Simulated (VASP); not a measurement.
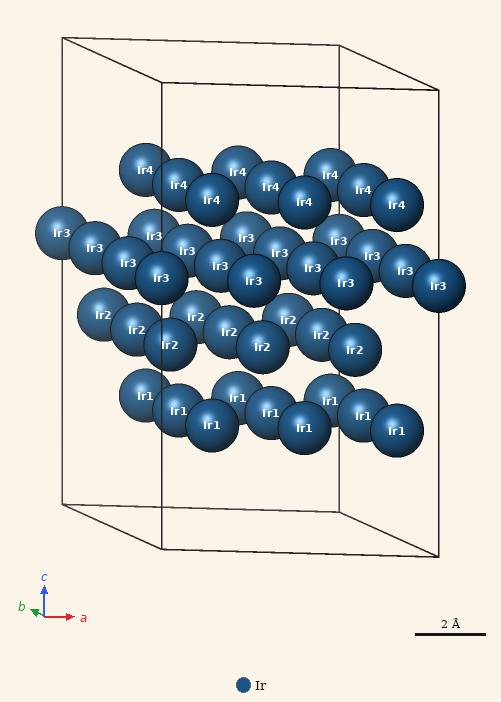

Figure 1. The structure (spheres-only view of the 3 × 3 repeat of the cell, with the vacuum cut short, seen slightly off an axis; atoms are numbered from 1 in the order of the input).

**Run report: Ir, workfunction calculation**

Ir (slab, 4 atoms in the cell), computed with Kohn-Sham DFT of a periodic cell, LDA, VASP PAW LDA potentials, recommended (VASP 6.6.1).

The run did not end well.

### INCAR
```
ALGO = Normal
DIPOL = 0.5 0.5 0.500
EDIFF = 1E-6
ENCUT = 520
GGA = CA
IDIPOL = 3
ISIF = 2
ISMEAR = 1
KPAR = 2
LASPH = T
LCHARG = T
LDIPOL = T
LELF = T
LREAL = F
LVACPOTAV = T
LVHAR = T
LWAVE = F
NELM = 100
PREC = Accurate
SIGMA = 0.1
```

### KPOINTS
```
k-points
0
Gamma
  14 14 1
```

### POSCAR
```
Ir                                      
1.0
    2.6764199300      0.0000000000      0.0000000000
   -1.3382099600      2.3178476100      0.0000000000
    0.0000000000      0.0000000000     27.8119328100
  Ir            
     4
Direct
     0.6666669999999968    0.3333330000000032    0.3823044716548556
     0.3333340000000007    0.6666659999999993    0.4605475950185728
     0.0000000000000000    0.0000000000000000    0.5394524049814273
     0.6666669999999968    0.3333330000000032    0.6176955283451443
```

Run as:
```bash
cat potpaw_LDA.64/Ir/POTCAR > POTCAR
mpirun -np 2 vasp_std > vasp.out
```

### OSZICAR
```
N       E                     dE             d eps       ncg     rms          rms(c)
DAV:   1     0.364319697133E+03    0.36432E+03   -0.14463E+04  1056   0.138E+03
DAV:   2     0.802440048033E-01   -0.36424E+03   -0.34076E+03  1092   0.422E+02
DAV:   3    -0.386448795868E+02   -0.38725E+02   -0.35805E+02  1458   0.123E+02
DAV:   4    -0.413259684039E+02   -0.26811E+01   -0.24821E+01  1376   0.364E+01
DAV:   5    -0.416466937999E+02   -0.32073E+00   -0.29276E+00  1538   0.628E+00    0.310E+01
DAV:   6    -0.397337272764E+02    0.19130E+01   -0.63278E+00  1570   0.256E+01    0.143E+01
DAV:   7    -0.458408417815E+02   -0.61071E+01   -0.42575E+01  1844   0.695E+01    0.220E+01
DAV:   8    -0.393646717436E+02    0.64762E+01   -0.15806E+01  1886   0.459E+01    0.469E+00
DAV:   9    -0.391833752783E+02    0.18130E+00   -0.36101E+00  1724   0.170E+01    0.207E+00
DAV:  10    -0.391830368150E+02    0.33846E-03   -0.19105E-01  1310   0.436E+00    0.108E+00
DAV:  11    -0.391717317610E+02    0.11305E-01   -0.69663E-02  1758   0.253E+00    0.378E-01
DAV:  12    -0.391719556506E+02   -0.22389E-03   -0.44105E-03  1206   0.544E-01    0.207E-01
DAV:  13    -0.391717172205E+02    0.23843E-03   -0.40031E-04  1538   0.170E-01    0.183E-01
DAV:  14    -0.391715132061E+02    0.20401E-03   -0.58086E-04  1780   0.249E-01    0.885E-02
DAV:  15    -0.391715036938E+02    0.95123E-05   -0.54744E-05  1528   0.605E-02    0.495E-02
DAV:  16    -0.391715016455E+02    0.20483E-05   -0.66179E-06  1296   0.174E-02    0.223E-02
DAV:  17    -0.391715014317E+02    0.21386E-06   -0.42263E-06  1010   0.156E-02
   1 F= -.39171501E+02 E0= -.39171835E+02  d E =0.100147E-02
```

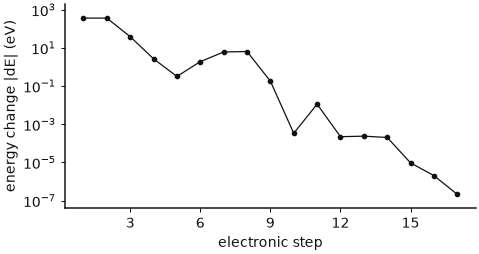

Figure 2. Convergence of the self-consistent field: energy change |dE| against the electronic step. It takes 17 electronic steps. The density is held fixed in the first few steps, and dE rises again when its update begins.

### Parts of OUTCAR
```
EDIFF = 1E-6
   ENCUT = 520
   GGA = CA
   ISIF = 2
   ISMEAR = 1
   LASPH = T
   LREAL = F
   NELM = 100
   PREC = Accurate

 ion  position               nearest neighbor table
   1  0.667  0.333  0.382-   2 2.67   2 2.67   2 2.67
   2  0.333  0.667  0.461-   1 2.67   1 2.67   1 2.67   3 2.68   3 2.68   3 2.68
   3  0.000  0.000  0.539-   4 2.67   4 2.67   4 2.67   2 2.68   2 2.68   2 2.68
   4  0.667  0.333  0.618-   3 2.67   3 2.67   3 2.67

  LATTYP: Found a hexagonal cell.
 ALAT       =     2.6764199300
 C/A-ratio  =    10.3914682813

  Lattice vectors:

 A1 = (   2.6764199300,   0.0000000000,   0.0000000000)
 A2 = (  -1.3382099600,   2.3178476100,   0.0000000000)
 A3 = (   0.0000000000,   0.0000000000,  27.8119328100)

Analysis of symmetry for initial positions (statically):
=====================================================================
 Subroutine PRICEL returns:
 Original cell was already a primitive cell.

 Routine SETGRP: Setting up the symmetry group for a
 hexagonal supercell.

 Subroutine GETGRP returns: Found 12 space group operations
 (whereof  6 operations were pure point group operations)
 out of a pool of 24 trial point group operations.

The static configuration has the point symmetry C_3v.
 The point group associated with its full space group is D_3d.

Analysis of symmetry for dynamics (positions and initial velocities):
=====================================================================
 Subroutine PRICEL returns:
 Original cell was already a primitive cell.

 Routine SETGRP: Setting up the symmetry group for a
 hexagonal supercell.

 Subroutine GETGRP returns: Found 12 space group operations
 (whereof  6 operations were pure point group operations)
 out of a pool of 24 trial point group operations.

The dynamic configuration has the point symmetry C_3v.
 The point group associated with its full space group is D_3d.

 Subroutine INISYM returns: Found 12 space group operations
 (whereof  6 operations are pure point group operations),
 and found     1 'primitive' translations

----------------------------------------------------------------------------------------

                                     Primitive cell

  volume of cell :     172.5323

  direct lattice vectors                    reciprocal lattice vectors
     2.676419930  0.000000000  0.000000000     0.373633445  0.215717373  0.000000000
    -1.338209960  2.317847610  0.000000000     0.000000000  0.431434748  0.000000000
     0.000000000  0.000000000 27.811932810     0.000000000  0.000000000  0.035955789

  length of vectors
     2.676419930  2.676419892 27.811932810     0.431434742  0.431434748  0.035955789

  position of ions in fractional coordinates (direct lattice)
     0.666667000  0.333333000  0.382304472
     0.333334000  0.666666000  0.460547595
     0.000000000  0.000000000  0.539452405
     0.666667000  0.333333000  0.617695528

  ion indices of the primitive-cell ions
   primitive index   ion index
                 1           1
                 2           2
                 3           3
                 4           4

----------------------------------------------------------------------------------------

 KPOINTS: k-points

Automatic generation of k-mesh.
 Grid dimensions read from file:
 generate k-points for:   14   14    1

 Generating k-lattice:

  Cartesian coordinates                     Fractional coordinates (reciprocal lattice)
     0.026688103  0.015408384  0.000000000     0.071428571  0.000000000  0.000000000
     0.000000000  0.030816768  0.000000000     0.000000000  0.071428571  0.000000000
     0.000000000  0.000000000  0.035955789     0.000000000  0.000000000  1.000000000

  Length of vectors
     0.030816767  0.030816768  0.035955789

  Shift w.r.t. Gamma in fractional coordinates (k-lattice)
     0.000000000  0.000000000  0.000000000

 Subroutine IBZKPT returns following result:
 ===========================================

 Found     24 irreducible k-points:

 Following reciprocal coordinates:
            Coordinates               Weight
  0.000000  0.000000  0.000000      1.000000
  0.071429  0.000000  0.000000      6.000000
  0.142857  0.000000  0.000000      6.000000
  0.214286 -0.000000  0.000000      6.000000
  0.285714 -0.000000  0.000000      6.000000
  0.357143  0.000000  0.000000      6.000000
  0.428571 -0.000000  0.000000      6.000000
  0.500000 -0.000000  0.000000      3.000000
  0.071429  0.071429  0.000000      6.000000
  0.142857  0.071429  0.000000     12.000000
  0.214286  0.071429  0.000000     12.000000
  0.285714  0.071429  0.000000     12.000000
  0.357143  0.071429  0.000000     12.000000
  0.428571  0.071429  0.000000     12.000000
  0.142857  0.142857  0.000000      6.000000
  0.214286  0.142857  0.000000     12.000000
  0.285714  0.142857  0.000000     12.000000
  0.357143  0.142857  0.000000     12.000000
  0.428571  0.142857  0.000000      6.000000
  0.214286  0.214286  0.000000      6.000000
  0.285714  0.214286  0.000000     12.000000
  0.357143  0.214286  0.000000     12.000000
  0.285714  0.285714  0.000000      6.000000
  0.357143  0.285714  0.000000      6.000000
   k-points           NKPTS =     24   k-points in BZ     NKDIM =     24   number of bands    NBANDS=     22
   number of dos      NEDOS =    301   number of ions     NIONS =      4
   total plane-waves  NPLWV =  84000
   dimension x,y,z NGX =    20 NGY =   20 NGZ =  210
   dimension x,y,z NGXF=    40 NGYF=   40 NGZF=  420
   ions per type =               4
   NGX,Y,Z   is equivalent  to a cutoff of  12.42, 12.42, 12.55 a.u.
   NGXF,Y,Z  is equivalent  to a cutoff of  24.85, 24.85, 25.11 a.u.
 SYSTEM =  unknown system
   PREC   = accura    normal or accurate (medium, high low for compatibility)
   ISTART =      0    job   : 0-new  1-cont  2-samecut
   ICHARG =      2    charge: 1-file 2-atom 10-const
   ISPIN  =      1    spin polarized calculation?
   LNONCOLLINEAR =      F non collinear calculations
   LSORBIT =      F    spin-orbit coupling
   LASPH  =      T    aspherical Exc in radial PAW
   ENCUT  =  520.0 eV  38.22 Ry    6.18 a.u.   4.98  4.98 51.71*2*pi/ulx,y,z
   NELM   =    100;   NELMIN=  2; NELMDL= -5     # of ELM steps
   EDIFF  = 0.1E-05   stopping-criterion for ELM
   LREAL  =      F    real-space projection
   EDIFFG = 0.1E-04   stopping-criterion for IOM
   NSW    =      0    number of steps for IOM
   IBRION =     -1    ionic relax: 0-MD 1-quasi-New 2-CG
   NFREE  =      0    steps in history (QN), initial steepest desc. (CG)
   ISIF   =      2    stress and relaxation
   ISYM   =      2    0-nonsym 1-usesym 2-fastsym
   POTIM  = 0.5000    time-step for ionic-motion
   TEBEG  =    0.0;   TEEND  =   0.0 temperature during run
   PSTRESS=    0.0 pullay stress
   NELECT =      36.0000    total number of electrons
   NUPDOWN=      -1.0000    fix difference up-down
   EMIN   =  10.00;   EMAX   =-10.00  energy-range for DOS
   EFERMI =   0.00;   METHOD = LEGACY
   ISMEAR =     1;   SIGMA  =   0.10  broadening in eV -4-tet -1-fermi 0-gaus
   EFERMI_NEDOS =   21; number of points for ismear=-14 and -15
   IALGO  =     38    algorithm
   IMIX   =      4    mixing-type and parameters
     AMIX     =   0.40;   BMIX     =  1.00
     AMIX_MAG =   1.60;   BMIX_MAG =  1.00
  volume/ion in A,a.u.               =      43.13       291.08
  Fermi-wavevector in a.u.,A,eV,Ry     =   0.970999  1.834923 12.828111  0.942840
  Thomas-Fermi vector in A             =   2.101180
   LORBIT       =      0    0 simple, 1 ext, 2 COOP (PROOUT), +10 PAW based schemes
   GGA     = CA    functional components
   LHFCALC =     F    Hartree Fock is set to
   AEXX    =    0.0000 exact exchange contribution
   IVDW    =     0    specifies the selected vdW correction
   LEPSILON=     F    determine dielectric tensor
   LRPA    =     F    only Hartree local field effects (RPA)
 non-spin polarized calculation
 Methfessel and Paxton  Order N= 1 SIGMA  =   0.10
  energy-cutoff  :      520.00
  volume of cell :      172.53
 maximum number of plane-waves:      4719
 NGX is ok and might be reduce to    20
   NGX =  9   NGY =  9   NGZ =103

 dipolmoment           0.000000      0.000000     -0.000000 electrons x Angstroem

 number of electron      35.9999999 magnetization

 dipolmoment           0.000000      0.000000      0.000000 electrons x Angstroem

 Free energy of the ion-electron system (eV)
  ---------------------------------------------------
  ext. energy  EPLUGINS =         0.00000000
  ---------------------------------------------------
  free energy    TOTEN  =       -39.17150143 eV

  energy without entropy =      -39.17250291  energy(sigma->0) =      -39.17183526

 E-fermi :  -0.5904     XC(G=0):  -5.3027     alpha+bet : -5.1932

 val. band max:       -0.6630023133   @ k =   0.2857   0.0714   0.0000
 cond. band min:      -0.5807481608   @ k =   0.2143   0.0714   0.0000
 fundamental gap:      0.0822541525
 Fermi energy:        -0.5904030055

 k-point     1 :       0.0000    0.0000    0.0000
  band No.  band energies     occupation
      1     -11.4585      2.00000
      2      -9.9561      2.00000
      3      -8.7891      2.00000
      4      -8.7054      2.00000
      5      -4.8684      2.00000
      6      -4.6836      2.00000
      7      -4.6132      2.00000
      8      -4.6132      2.00000
      9      -4.4714      2.00000
     10      -4.4714      2.00000
     11      -3.8527      2.00000
     12      -3.8527      2.00000
     13      -3.7884      2.00000
     14      -3.7072      2.00000
     15      -3.7072      2.00000
     16      -1.8009      2.00000
     17      -1.8009      2.00000
     18      -1.4503      2.00000
     19      -1.4503      2.00000
     20      -1.3822      2.00000
     21      -0.4366     -0.05190
     22      -0.4366     -0.05189

 k-point     2 :       0.0714    0.0000    0.0000
  band No.  band energies     occupation
      1     -11.2516      2.00000
      2      -9.7520      2.00000
      3      -8.5879      2.00000
      4      -8.4916      2.00000
      5      -5.0107      2.00000
      6      -4.9469      2.00000
      7      -4.7702      2.00000
      8      -4.4423      2.00000
      9      -4.3384      2.00000
     10      -4.3139      2.00000
     11      -4.0496      2.00000
     12      -3.9902      2.00000
     13      -3.7054      2.00000
     14      -3.6358      2.00000
     15      -3.5462      2.00000
     16      -2.0074      2.00000
     17      -1.9554      2.00000
     18      -1.9071      2.00000
     19      -1.4005      2.00000
     20      -1.3997      2.00000
     21      -1.0833      2.00000
     22      -0.4351     -0.05049

 k-point     3 :       0.1429    0.0000    0.0000
  band No.  band energies     occupation
      1     -10.6684      2.00000
      2      -9.1974      2.00000
      3      -8.0552      2.00000
      4      -7.9099      2.00000
      5      -5.5440      2.00000
      6      -5.2773      2.00000
      7      -5.1621      2.00000
      8      -4.3749      2.00000
      9      -4.3134      2.00000
     10      -4.1269      2.00000
     11      -4.0161      2.00000
     12      -3.9421      2.00000
     13      -3.7361      2.00000
     14      -3.3124      2.00000
     15      -3.0867      2.00000
     16      -2.5795      2.00000
     17      -2.4563      2.00000
     18      -2.1269      2.00000
     19      -1.8637      2.00000
     20      -1.3827      2.00000
     21      -0.6883      2.04566
     22      -0.4343     -0.04976

 k-point     4 :       0.2143   -0.0000    0.0000
  band No.  band energies     occupation
      1      -9.8394      2.00000
      2      -8.5193      2.00000
      3      -7.5300      2.00000
      4      -7.1839      2.00000
      5      -6.2142      2.00000
      6      -5.5638      2.00000
      7      -5.5301      2.00000
      8      -4.5428      2.00000
      9      -4.4817      2.00000
     10      -4.2576      2.00000
     11      -3.7845      2.00000
     12      -3.6170      2.00000
     13      -3.2563      2.00000
     14      -3.2125      2.00000
     15      -2.8570      2.00000
     16      -2.6412      2.00000
     17      -2.3848      2.00000
     18      -1.8457      2.00000
     19      -1.8049      2.00000
     20      -1.2969      2.00000
     21      -0.4464     -0.06047
     22      -0.1292     -0.00000

 k-point     5 :       0.2857   -0.0000    0.0000
  band No.  band energies     occupation
      1      -9.0432      2.00000
      2      -8.1509      2.00000
      3      -7.4596      2.00000
      4      -6.9873      2.00000
      5      -6.7620      2.00000
      6      -5.8705      2.00000
      7      -5.2478      2.00000
      8      -4.8326      2.00000
      9      -4.2505      2.00000
     10      -3.8845      2.00000
     11      -3.7970      2.00000
     12      -3.4615      2.00000
     13      -3.3763      2.00000
     14      -2.7936      2.00000
     15      -2.1388      2.00000
     16      -2.0745      2.00000
     17      -1.4930      2.00000
     18      -1.4450      2.00000
     19      -1.0173      2.00000
     20      -0.8721      2.00050
     21      -0.4096     -0.02827
     22       0.4015     -0.00000

 [... the levels of 18 k-points are left out ...]

 k-point    24 :       0.3571    0.2857    0.0000
  band No.  band energies     occupation
      1      -7.2414      2.00000
      2      -7.0228      2.00000
      3      -6.7086      2.00000
      4      -6.3317      2.00000
      5      -6.2950      2.00000
      6      -5.7890      2.00000
      7      -5.7576      2.00000
      8      -4.8146      2.00000
      9      -4.6865      2.00000
     10      -3.9627      2.00000
     11      -3.8199      2.00000
     12      -3.4755      2.00000
     13      -3.4096      2.00000
     14      -2.6638      2.00000
     15      -1.9572      2.00000
     16      -1.8206      2.00000
     17      -0.7514      2.04520
     18      -0.2595     -0.00003
     19      -0.1266     -0.00000
     20       0.0868     -0.00000
     21       5.0369      0.00000
     22       5.1121      0.00000

------------------------ aborting loop because EDIFF is reached ----------------------------------------

  FORCE on cell =-STRESS in cart. coord.  units (eV):
  Direction    XX          YY          ZZ          XY          YZ          ZX
  --------------------------------------------------------------------------------------
  -------------------------------------------------------------------------------------
  Total       -1.6427955     -1.6427954     -0.0320203     -0.0000000     -0.0000000      0.0000000
  in kB      -15.2554064    -15.2554059     -0.2973482     -0.0000000     -0.0000000      0.0000000
  external PRESSURE =     -10.2693868 kB  Pullay stress =       0.0000000 kB

 VOLUME and BASIS-vectors are now :
 -----------------------------------------------------------------------------
  energy-cutoff  :      520.00
  volume of cell :      172.53
      direct lattice vectors                 reciprocal lattice vectors
     2.676419930  0.000000000  0.000000000     0.373633445  0.215717373  0.000000000
    -1.338209960  2.317847610  0.000000000     0.000000000  0.431434748  0.000000000
     0.000000000  0.000000000 27.811932810     0.000000000  0.000000000  0.035955789

 POSITION                                       TOTAL-FORCE (eV/Angst)
 -----------------------------------------------------------------------------------
      1.33821      0.77262     10.63263         0.000000     -0.000000     -0.001288
      0.00000      1.54523     12.80872        -0.000000      0.000000      0.004401
      0.00000      0.00000     15.00321         0.000000     -0.000000     -0.004401
      1.33821      0.77262     17.17931        -0.000000      0.000000      0.001288
 -----------------------------------------------------------------------------------
    total drift:                               -0.000323      0.000186      0.000105

  FREE ENERGIE OF THE ION-ELECTRON SYSTEM (eV)
  ---------------------------------------------------
  free  energy   TOTEN  =       -39.1715014317 eV

  energy  without entropy=      -39.1725029062  energy(sigma->0) =      -39.17183526

 vacuum level on the upper side and lower side of the slab         5.286         5.286
```

### Outcome

- outcome: ended with an error
- hardware: 2 threads of Intel Xeon (Emerald Rapids), 128 GiB of memory available, shared host
- wall time: 43 s (CPU time 81 s)

### What went wrong

The run ended with an error. Further notes kept with the run: ELF: KPAR>1 not implemented, sorry. ---->  I REFUSE TO CONTINUE WITH THIS SICK JOB ... BYE!!! <----.
